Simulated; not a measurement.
# From PBEsol to G0W0: SnO2 (2H monolayer), part 2 of 2

How far does one-shot GW move the PBEsol gap of SnO2 (2H monolayer)?

PBEsol, then G0W0 on it, plane waves, PAW. Known limits of the many-body steps: finite bands, screening cutoff and k mesh; no spin-orbit coupling in G0W0; screening cutoff under 40 eV in some runs; crude mesh.

So far. Step 3 (Bands along the symmetry lines): Over mesh and path the gap is 0.692 eV, from k = (0.333, 0.333, 0.000) to k = Γ. The least direct gap found is 1.418 eV, at k = Γ. The program's warnings for this run: xc potential rough in thin density.

In doubt: masses and optical values from hybrid runs of this build are listed as unsure (in some of the runs), which bears on the screening that GW takes from such a start.

## (4) One-shot GW

G0W0 replaces the xc potential by a self-energy built once from the orbitals of the start. Levels are corrected in the window of bands that the input names, at points of the mesh.

This step: G0W0 on PBEsol, plane waves, PAW; PAW set soft_1.

The input, input.yaml:

```yaml
crystal:
  lattice:
    - [3.0633657874, 0.0, 0.0]
    - [-1.5316828937, 2.652952593, 0.0]
    - [0.0, 0.0, 28.1]
  atoms:
    - { symbol: Sn, position: [0.3333333333, 0.6666666667, 0.5] }
    - { symbol: O, position: [0.6666666667, 0.3333333333, 0.5434533073] }
    - { symbol: O, position: [0.6666666667, 0.3333333333, 0.4565466927] }
  periodic: [true, true, false]
kpoints:
  mp_grid: { grid: [6, 6, 1] }
hamiltonian:
  xc: pbesol
  pseudopotentials: { kind: paw, paw: { folder: soft_1 }, xc_functional: pbe }
scf:
  occupations: { method: fixed }
  convergence: { dr2_threshold: 1.0e-10 }
gw:
  n_empty_bands: 442
  ecut_chi: 90.0
  qp_bands: [v2, c2]
  qp_kpoints: band_edges
  screening: { model: contour_deformation }
```

On the command line:

```console
dft run input.yaml --threads 8 --pin off --max-ram 17510MiB --backend cpu --events-out ev --progress --plain --runs-dir out
```

Numbers of over 12 decimals in the logs are rounded to 6 here.

The program printed:

```text
[...]
Crystal: 3 atoms, lattice volume = 228.368 Å³
Basis set: ecut = 420 eV, 4437 PW (Γ)
Bands: 17, of which v1, the nominal top of the filled ones, is band 13 counted from 1 (12 counted from 0)
Symmetry: 12 space group operations
[...]
k-points: 7 of 36 (time reversal used)
[...]
SCF iter   1: F=—  HF=-7072.194421 eV  |F-HF|=—  |Δ(HF+E_count)|=         —  Δρ=5.88e-2  dr2=9.62e0  ethr=3.10e-3  ⟨swp⟩=7.1  Hψ=693  notcnv=0  defer=14
[...]
SCF iter  10: F=-7069.608111 eV  HF=-7069.608111 eV  |F-HF|=4.91e-11  |Δ(HF+E_count)|=  8.74e-10  Δρ=1.32e-7  dr2=3.65e-11  ethr=1.00e-12  ⟨swp⟩=12.4  Hψ=894  notcnv=0
SCF 1 converged in 10 iterations: F = -7069.608111 eV  dr2 = 3.65e-11
[...]
WARN: eigensolver did not converge (k=6): 2 band(s) unlocked after 6 eigensolves, warm-restarted (20 sweeps on the last) at ethr=1.02e-11 eV (storage-precision floor; scheduled 1.00e-12 eV) (lowest unlocked band 458, counted from 0; max residual 2.65e-4 eV among the unlocked bands, 2.65e-4 eV over every band; other slots of this pass that fall short are told together in one closing line; warning suppressed until the next SCF loop or pass starts)
G₀W₀ screening: q 1/7
[... further progress lines ...]
SCF converged after 10 iterations
Free energy (F): -7069.608111 eV
[...]
Internal energy: -7069.608111 eV  (E = F + TS)
E sigma→0 (E₀):  -7069.608111 eV
Fermi energy:    -8.508514 eV
[...]
--- Band table (eV; the first three rows and the last of 7) ---
  k-point 0: bands = [... 9 lower, -9.8868, -9.3308, -9.3308, -9.2342, -7.8173, -2.6898, -0.2674, -0.0614]
  k-point 1: bands = [... 9 lower, -10.2735, -10.2516, -9.3744, -9.0726, -6.5788, -1.4868, -0.0448, 0.3788]
  k-point 2: bands = [... 9 lower, -11.6996, -10.9351, -9.4596, -8.7465, -5.2440, -2.7528, 0.4127, 1.8748]
  k-point 6: bands = [... 9 lower, -11.9016, -11.6016, -10.5024, -8.5085, -3.6554, -3.5773, 1.4839, 2.0886]
--- G₀W₀: contour deformation, 7 samples at zero and on the imaginary axis and 3 off it, 36 q-points, 442 empty bands' worth ---
  eigenvalues of the whole cell's RPA ε∞ on this k-mesh (on a slab, of 1 + 4πα/V) = 1.1174, 1.9239, 1.9239; static W/v taken at q = 0 is 0.675404
  band pass: the eigensolver left bands unlocked in 1 slot; of largest residual, k=6: 1 band unlocked, the lowest band 459 (counted from 1), max residual 2.18e-4 eV over all its bands; `*` marks the rows of those k-points, and any row can be off: every row's sums read bands of every k-point
  gw.qp_kpoints: band_edges: 7 of 7 stored k-points solved, in 1 pass; an edge of the gap read off the rows below is read off those points alone
  `?` marks the rows in doubt; gw_qp.tsv's column doubts and the gw_qp event give each row's grounds
    ik  band        ε_KS         Σx   Σc(E_QP)       V_xc       Z   E_QP_lin       E_QP  E_QP is
     0    12     -9.3308   -25.6826     4.0828   -20.9151  0.7045   -10.0339   -10.0156  root
     0    13     -9.2342   -25.1374     4.8653   -19.4596  0.6872   -10.0798   -10.0467  root
     0    14     -7.8173   -14.2270    -1.8448   -17.1132  0.7445    -6.7449    -6.7758  root
     0    15     -2.6898    -8.3695    -3.8134   -13.2283  0.7992    -1.6150    -1.6443  root
     1    12     -9.3744   -25.7363     4.1045   -20.9359  0.7047   -10.0898   -10.0703  root
     1    13     -9.0726   -25.3725     4.8440   -19.7213  0.6885    -9.9108    -9.8798  root
     1    14     -6.5788   -15.1544    -2.2493   -18.5953  0.7432    -5.3274    -5.3872  root
     1    15     -1.4868    -8.9260    -3.9400   -13.9888  0.7906    -0.3024    -0.3640  root
     2    12     -9.4596   -25.8341     4.1411   -20.9781  0.7041   -10.1959   -10.1745  root
     2    13     -8.7465   -25.9609     4.8107   -20.3669  0.6918    -9.5570    -9.5298  root
     2    14     -5.2440   -14.3502    -3.1517   -18.8147  0.7455    -3.8386    -3.9312  root
     2    15     -2.7528   -10.8410    -4.2996   -16.4183  0.7570    -1.3860    -1.4752  root
     3    12     -9.5011   -25.8775     4.1548   -20.9989  0.7040   -10.2470   -10.2251  root
     3    13     -8.5769   -26.2781     4.7918   -20.7185  0.6932    -9.3702    -9.3447  root
     3    14     -4.5717   -12.6169    -3.7515   -17.6711  0.7692    -3.1774    -3.2690  root
     3    15     -4.0224   -12.8841    -3.6321   -17.8374  0.7476    -2.6040    -2.7012  root
     4    12     -9.6138   -25.5870     4.1752   -20.6825  0.7027   -10.3668   -10.3431  root
     4    13     -8.8232   -25.8370     4.8093   -20.2391  0.6914    -9.6401    -9.6119  root
     4    14     -5.3725   -15.1747    -2.9328   -19.4353  0.7371    -3.9477    -4.0448  root
     4    15     -1.7235   -10.9249    -4.6620   -16.8970  0.7497    -0.2976    -0.4134  root ?
     5    12     -9.9355   -25.3639     4.2235   -20.3737  0.6992   -10.7285   -10.7022  root
     5    13     -8.5823   -26.2828     4.7992   -20.7140  0.6932    -9.3776    -9.3519  root
     5    14     -4.3433   -14.3836    -3.5306   -19.3111  0.7431    -2.8266    -2.9464  root ?
     5    15     -3.2954   -12.4026    -4.0337   -17.7767  0.7528    -1.8448    -1.9551  root ?
     6    12    -10.5024   -24.8897     4.3360   -19.7317  0.7060   -11.3693   -11.3244  root *
     6    13     -8.5085   -26.4270     4.8016   -20.8618  0.6936    -9.2970    -9.2721  root *
     6    14     -3.6554   -12.0263    -3.7674   -17.0836  0.7511    -2.2738    -2.3654  root *
     6    15     -3.5773   -15.3186    -3.9555   -20.8137  0.7392    -1.8690    -2.0377  root * ?
```

Elapsed: 1.8 min, on 8 threads of Arm Neoverse V2, shared host; peak memory 5.5 GiB.

Numbers from this step:

```
bands summed                                    : 455
plane waves in the screening matrix             : 457
q-points in the mesh                            : 36
G0W0 gap over the corrected points              : 2.496 eV
k of the valence top                            : 0.3333, 0.3333, 0
k of the conduction bottom                      : 0, 0, 0
starting gap on the mesh                        : 0.6913 eV
Z at the valence top                            : 0.6936
Z at the conduction bottom                      : 0.7445
least direct G0W0 gap over the corrected points : 3.240 eV
```

Over all 7 irreducible mesh points the G0W0 gap is 2.496 eV, from k = (0.333, 0.333, 0.000) to k = Γ. The PBEsol gap of this run on the mesh is 0.691 eV. The two states that bound the G0W0 gap lie that far apart at the start, so the correction of the gap is 2.496 − 0.691 = +1.805 eV. The start of this run differs from the step before in mesh (9×9×1 and 6×6×1). The program's warnings for this run: eigensolver not converged; metallic iterate. The program marks 4 of the 28 corrected levels as in doubt (energies apart, Σc rises), neither edge state among them.

Labels follow the order of the start: v1 is the top filled band, c1 the lowest empty one; levels that stay degenerate share a row, the window can cut a multiplet, doubted levels are not marked in this list, bands outside the window were not corrected, and the list may be a part of the corrected levels. The levels before and after the correction (eV, zero at the valence-band top of each column):

```tsv
	conduction bottom	valence top
Kohn-Sham	0.69	0.00
G0W0	2.50	0.00
```

```tsv
	level	occupation	energy (eV)
Kohn-Sham	Γ v2	2	-0.822
Kohn-Sham	Γ v1	2	-0.726
Kohn-Sham	Γ c1	0	0.691
Kohn-Sham	Γ c2	0	5.819
Kohn-Sham	(0.333 0.333 0) v2	2	-1.994
Kohn-Sham	(0.333 0.333 0) v1	2	0.000
Kohn-Sham	(0.333 0.333 0) c1	0	4.853
Kohn-Sham	(0.333 0.333 0) c2	0	4.931
G0W0	Γ v2	2	-0.743
G0W0	Γ v1	2	-0.775
G0W0	Γ c1	0	2.496
G0W0	Γ c2	0	7.628
G0W0	(0.333 0.333 0) v2	2	-2.052
G0W0	(0.333 0.333 0) v1	2	0.000
G0W0	(0.333 0.333 0) c1	0	6.907
G0W0	(0.333 0.333 0) c2	0	7.234
```

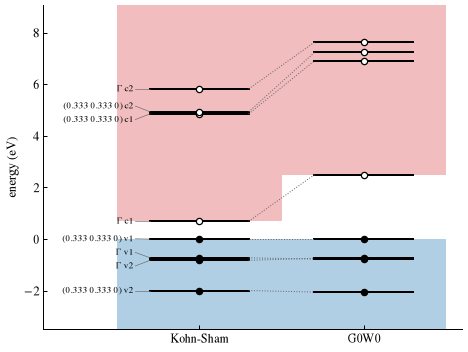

Levels before and after the correction. Shaded: valence and conduction bands. Filled marks are occupied levels, open marks empty ones.

The parts of the quasiparticle energy for the two states that bound the G0W0 gap, in eV on the run's own scale (QP = start + Σx + Σc − Vxc, with Σc at the quasiparticle energy):

```tsv
edge	k	band	start	Σx	Σc	Vxc	Z	QP
valence top	(0.333, 0.333, 0.000)	13	−8.508	−26.427	4.802	−20.862	0.694	−9.272
conduction bottom	Γ	14	−7.817	−14.227	−1.845	−17.113	0.745	−6.776
```

## (5) Spin-orbit coupling in PBEsol

This run has two-component orbitals with spin-orbit coupling.

This step: DFT, PBEsol with spin-orbit coupling, plane waves, PAW; PAW set soft_1.

The input, input.yaml:

```yaml
crystal:
  lattice:
    - [3.0633657874, 0.0, 0.0]
    - [-1.5316828937, 2.652952593, 0.0]
    - [0.0, 0.0, 28.1]
  atoms:
    - { symbol: Sn, position: [0.3333333333, 0.6666666667, 0.5] }
    - { symbol: O, position: [0.6666666667, 0.3333333333, 0.5434533073] }
    - { symbol: O, position: [0.6666666667, 0.3333333333, 0.4565466927] }
  periodic: [true, true, false]
kpoints:
  mp_grid: { grid: [9, 9, 1] }
  band_path:
    path:
      - [0, 0, 0]
      - [0.5, 0, 0]
      - [0.3333333333333, 0.3333333333333, 0]
      - [0, 0, 0]
    npoints: 10
hamiltonian:
  xc: pbesol
  pseudopotentials: { kind: paw_fr, paw: { folder: soft_1 }, xc_functional: pbe }
scf:
  occupations: { method: fermi_dirac, width: 0.02 }
  n_extra_bands: 10
magnetization:
  noncollinear: true
  spin_orbit: true
output:
  eigenvalues: true
  forces: true
  stress: true
```

The program printed:

```text
[...]
non-collinear run that drives no moment, with spin-orbit: no starting moment large enough to seed its density (crystal.atoms[].spin), no starting occupations that ask for one, no magnetisation constraint and no magnetic field, so the semilocal B_xc is pinned to zero
Crystal: 3 atoms, lattice volume = 228.368 Å³
Basis set: ecut = 420 eV, 4437 PW (Γ), exchange–correlation on 48×48×384 points (8 copies of the dense FFT grid, shifted against one another)
Bands: 36, of which v1, the nominal top of the filled ones, is band 26 counted from 1 (25 counted from 0)
Symmetry: 12 space group operations + 12 with time reversal
[...]
k-points: 12 of 81 (time reversal used)
Projection manifold: j_resolved (fully-relativistic pseudo-atomic orbitals)
[...]
SCF iter   1: F=—  HF=-7074.268833 eV  |F-HF|=—  |Δ(HF+E_count)|=         —  Δρ=5.87e-2  dr2=9.61e0  dr2_m=0.00e0 (ungated)  ethr=3.10e-3  |M|=0.00e0 ∫|m|=0.00e0 μB  |m|>n=0.0e0 m-floor=0.0e0 τ_xc=0.0e0  β_m=0.30  ⟨swp⟩=19.1  Hψ=4408  notcnv=0
[...]
SCF iter   8: F=-7071.694602 eV  HF=-7071.694602 eV  |F-HF|=1.79e-9  |Δ(HF+E_count)|=   3.13e-8  Δρ=2.90e-6  dr2=1.06e-8  dr2_m=0.00e0 (ungated)  ethr=3.85e-10  |M|=0.00e0 ∫|m|=0.00e0 μB  |m|>n=0.0e0 m-floor=0.0e0 τ_xc=0.0e0  ⟨swp⟩=28.9  Hψ=4193  notcnv=0
SCF 1 converged in 8 iterations: F = -7071.694602 eV  dr2 = 1.06e-8
[...]
SCF converged after 8 iterations
Magnetization: |M| = 0.0000 μB,  M = (+0.0000, +0.0000, +0.0000) μB
Absolute magnetization: 0.0000 μB (∫|m|)
  site 0: m = (+0.0000, +0.0000, +0.0000) μB, |m| = 0.0000 μB  (R = 0.89 Å)
  site 1: m = (+0.0000, +0.0000, +0.0000) μB, |m| = 0.0000 μB  (R = 0.89 Å)
  site 2: m = (+0.0000, +0.0000, +0.0000) μB, |m| = 0.0000 μB  (R = 0.89 Å)
Free energy (F): -7071.694602 eV
[...]
Internal energy: -7071.694602 eV  (E = F + TS)
E sigma→0 (E₀):  -7071.694602 eV
Fermi energy:    -8.147174 eV
[...]
--- Forces (eV/Å), atoms counted from 1 ---
  atom   1  Sn    -0.00000000     0.00000000     0.00000000
  atom   2  O      0.00000000    -0.00000000    -0.00051270
  atom   3  O      0.00000000    -0.00000000     0.00051270
  max |Σ_I F_I| component: 3.70e-17 eV/Å
--- 2D stress c σ (N/m, compression-positive) ---
        0.007689       0.000000       0.000000
        0.000000       0.007689       0.000000
        0.000000       0.000000       0.000000
  P = ½ c Tr σ = 0.0077 N/m
--- Band table (eV; the first three rows and the last of 12) ---
  k-point 0: bands = [... 22 lower, -9.3183, -9.3183, -9.2356, -9.2356, -7.8146, -7.8146, -2.7206, -2.7206, ... 6 higher]
  k-point 1: bands = [... 22 lower, -9.3537, -9.3537, -9.1591, -9.1591, -7.1200, -7.1200, -2.1286, -2.1286, ... 6 higher]
  k-point 2: bands = [... 22 lower, -9.4051, -9.4051, -8.9704, -8.9704, -6.0618, -6.0618, -1.1446, -1.1446, ... 6 higher]
  k-point 11: bands = [... 22 lower, -10.5064, -10.4997, -8.5134, -8.5086, -3.7330, -3.5902, -3.5830, -3.5647, ... 6 higher]
  ° read free of the cell's end (the report's vacuum.weakly_bound_levels)
```

Elapsed: 9.7 s, on 8 threads; peak memory 1.4 GiB.

Numbers from this step:

```
filled bands                    : 26
gap                             : 0.6940 eV
valence top at                  : K
conduction bottom at            : Γ
least direct gap                : 1.421 eV
cell height                     : 28.10 Å
thickness between outer atoms   : 2.442 Å
ionisation potential (top face) : 8.509 eV
electron affinity (top face)    : 7.815 eV
```

Over mesh and path the gap is 0.694 eV, from k = (0.333, 0.333, 0.000) to k = Γ. The least direct gap found is 1.421 eV, at k = Γ. PBEsol+SOC against PBEsol: 0.694 − 0.692 = +0.002 eV, with the same mesh, set of files (read in its fully relativistic form for the spin-orbit run) and cutoff, and both edges at the same k points.

## (6) The runs together

Each gap is the least one over the points named; times are wall times on shared hosts, not benchmarks. A G0W0 time includes the run's own self-consistent start. Rows marked * are further runs, not shown as steps, whose inputs differ from the G0W0 step on the same start in the columns given; solver thresholds can differ too.

```tsv
level	mesh	files, cutoff	bands summed, screening	points	gap (eV)	valence top	conduction bottom	least direct gap (eV)	time
PBEsol	9×9×1	soft_1 PAW, 420 eV	-	mesh and path	0.692	(0.333, 0.333, 0.000)	Γ	1.418	1.7 s
PBEsol+SOC	9×9×1	soft_1 PAW, 420 eV	-	mesh and path	0.694	(0.333, 0.333, 0.000)	Γ	1.421	9.7 s
G0W0@PBEsol*	6×6×1	soft_1 PAW, 420 eV	85, 27 eV	all 7 irreducible mesh points	2.834	(0.333, 0.333, 0.000)	Γ	3.423	5.6 s
G0W0@PBEsol*	6×6×1	soft_1 PAW, 420 eV	218, 54 eV	all 7 irreducible mesh points	2.521	(0.333, 0.333, 0.000)	Γ	3.162	20 s
G0W0@PBEsol	6×6×1	soft_1 PAW, 420 eV	455, 90 eV	all 7 irreducible mesh points	2.496	(0.333, 0.333, 0.000)	Γ	3.240	1.8 min
G0W0@PBEsol*	6×6×1	soft_1 PAW, 420 eV	826, 135 eV	all 7 irreducible mesh points	2.564	(0.333, 0.333, 0.000)	Γ	3.292	7.5 min
G0W0@PBEsol*	9×9×1	soft_1 PAW, 420 eV	218, 54 eV	11 of 12 irreducible mesh points	2.605	(0.333, 0.333, 0.000)	Γ	3.246	67 s
G0W0@PBEsol*	3×3×1	soft_1 PAW, 420 eV	218, 54 eV	all 3 irreducible mesh points	1.825	(0.333, 0.333, 0.000)	Γ	2.530	6.3 s
```

## (7) What came out

```json
{
  "PBEsol gap over mesh and path": "0.692 eV, from k = (0.333, 0.333, 0.000) to k = Γ",
  "G0W0@PBEsol gap over all 7 irreducible mesh points": "2.496 eV, from k = (0.333, 0.333, 0.000) to k = Γ",
  "PBEsol+SOC gap over mesh and path": "0.694 eV",
  "GW settings": "6×6×1 mesh, 442 empty bands, screening to 90 eV, PAW set soft_1 files",
  "known limits": "finite bands, screening cutoff and k mesh; no spin-orbit coupling in G0W0; screening cutoff under 40 eV in some runs; crude mesh"
}
```

**Reading.** Over all 7 irreducible mesh points the G0W0 gap is 2.496 eV, from k = (0.333, 0.333, 0.000) to k = Γ. The PBEsol gap of this run on the mesh is 0.691 eV. The two states that bound the G0W0 gap lie that far apart at the start, so the correction of the gap is 2.496 − 0.691 = +1.805 eV. The valence state moves by −9.272 − (−8.508) = −0.764 eV and the conduction state by −6.776 − (−7.817) = +1.041 eV, on the run's own scale; with 85 bands the edge states move by −0.910 and +1.232 eV, so the split between the edges depends on the bands and cutoff. Both edges that PBEsol shows over mesh and path lie at k points where levels were corrected. Levels at other points were not corrected, so a lower G0W0 gap elsewhere in the zone is not ruled out. From 85 bands and 27 eV to 826 bands and 135 eV the gap moves by 2.564 − 2.834 = −0.270 eV (rung by rung 2.834, 2.521, 2.496, 2.564 eV); bands and screening cutoff rise together, so their parts are not told apart. The gap turns back along the series (2.834, 2.521, 2.496, 2.564 eV), so no line is drawn and the limit is not known. With the 9×9×1 mesh in place of the 6×6×1 mesh and all else as in the G0W0@PBEsol row with 218 bands, the gap differs by 2.605 − 2.521 = +0.084 eV, and that of the start by 0.692 − 0.691 = +0.001 eV. With the 3×3×1 mesh in place of the 6×6×1 mesh and all else as in the G0W0@PBEsol row with 218 bands, the gap differs by 1.825 − 2.521 = −0.696 eV, and that of the start by 0.659 − 0.691 = −0.032 eV. G0W0 on other starts in this series, not shown as steps and not all at these settings: 3.348 eV on HSE06 (6×6×1, soft_1 PAW, 218 bands, 54 eV). PBEsol+SOC against PBEsol: 0.694 − 0.692 = +0.002 eV, with the same mesh, set of files (read in its fully relativistic form for the spin-orbit run) and cutoff, and both edges at the same k points. What spin-orbit coupling does to the G0W0 levels was not computed, so no sum with the G0W0 gap is formed. For the G0W0 step: the program's warnings for this run: eigensolver not converged; metallic iterate. The program marks 4 of the 28 corrected levels as in doubt (energies apart, Σc rises), neither edge state among them. For the further run with 85 bands on the 6×6×1 mesh, the program warns: metallic iterate. For the further run with 218 bands on the 6×6×1 mesh, the program warns: metallic iterate. For the further run with 826 bands on the 6×6×1 mesh, the program warns: metallic iterate. For the further run with 218 bands on the 9×9×1 mesh, the program warns: metallic iterate. For the further run with 218 bands on the 3×3×1 mesh, the program warns: metallic iterate. The G0W0 runs are scalar-relativistic. G0W0 is shown with one set of atomic data (soft_1 PAW), so the error from the files is not known here. A screening cutoff under 40 eV is crude: G0W0@PBEsol with 85 bands at 27 eV. The 3×3×1 mesh is crude for this cell: the images of its supercell lie only 9 Å apart.

[Paths, hosts, dates, memory and timing lines, banners, echoed tables and standing remarks are left out of the program output.]

[Logs are printed without paths, hosts, clocks, repeated set-up lines and the standing remarks that a program may print on its own settings, such as how far it seeks lower states.]

[Runs of the session that timed out or met a known fault of the program may be left out.]

[Cells called generated may have been cut or substituted from an entry of the Crystallography Open Database or the Materials Project.]

[Hosts, paths, dates, database ids (printed as entryN), source tags and the programs' standing remarks are cut or masked in the printed files.]
